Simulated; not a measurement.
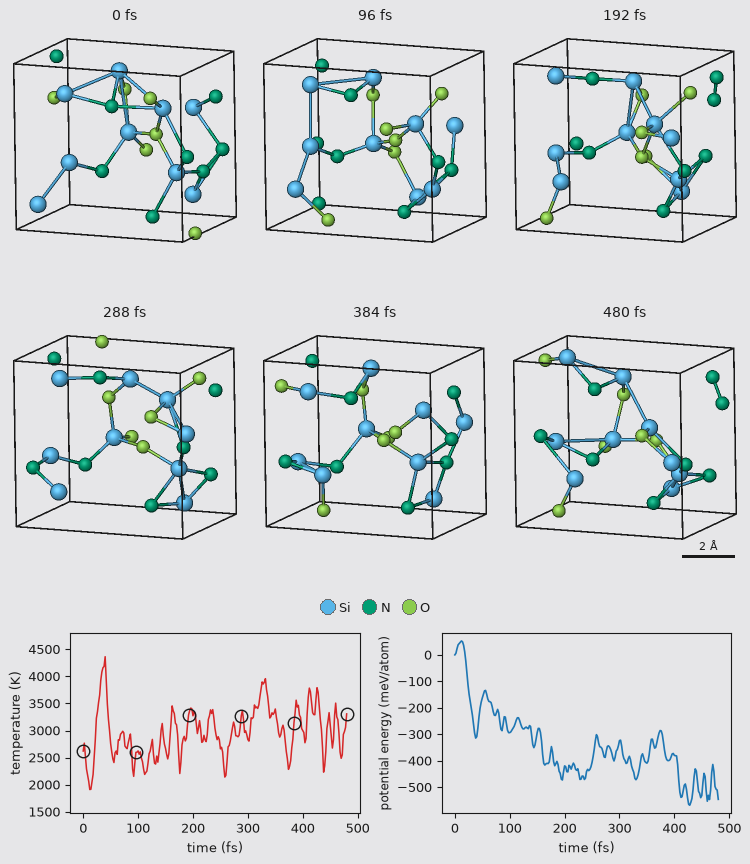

Molecular dynamics of an amorphous cell of composition Si₉N₈O₆ (23 atoms in the cell), 480 fs long. It starts from the last geometry of an earlier run, with fresh velocities. Frames and the history of the run. The picture is a ball-and-stick view of the simulation cell, seen slightly off an axis. Atoms that leave the cell re-enter on the other side. Bonds to atoms that aren't drawn are left out.

Method: DFT PBE, scalar-relativistic, plane waves, PAW. Run with plane-wave cutoff 420 eV; k-point mesh 1 × 1 × 1; Fermi-Dirac smearing 0.236 eV; volume 1.05 times that of the reference cell; set temperature 2740 K; time step 2 fs.

Question: Describe the run.

Answer: In the second half of the run the atoms are, in the root-mean-square, this far from where they began (common drift taken out): O 1.41 Å, Si 1.00 Å, N 0.94 Å. Against the typical shortest distance between atoms in the first frame, about 1.6 Å these are large excursions, but over 480 fs one can't yet tell strong vibration from the start of diffusion. 8 of the 23 free atoms end more than three quarters of that spacing from the start. Bond changes: 4 N–Si bonds form between 32 fs and 288 fs; 4 N–Si bonds break between 38 fs and 246 fs; 2 O–Si bonds form between 42 fs and 124 fs; 5 Si–Si bonds form between 48 fs and 470 fs; one N–Si contact opens and closes in turn. The mean temperature in the second half is 3083 K (standard deviation 397 K). The potential energy in the second half lies on average 416 meV per atom below the first frame. The mean pressure there is 8.7 GPa.

Limits of the set-up: the periodic images lie only 6.6 Å apart, so the values are limited by the cell's size.

Cost: 3.5 min on 2 threads of Arm Neoverse V2 (shared host), peak memory 0.38 GiB.
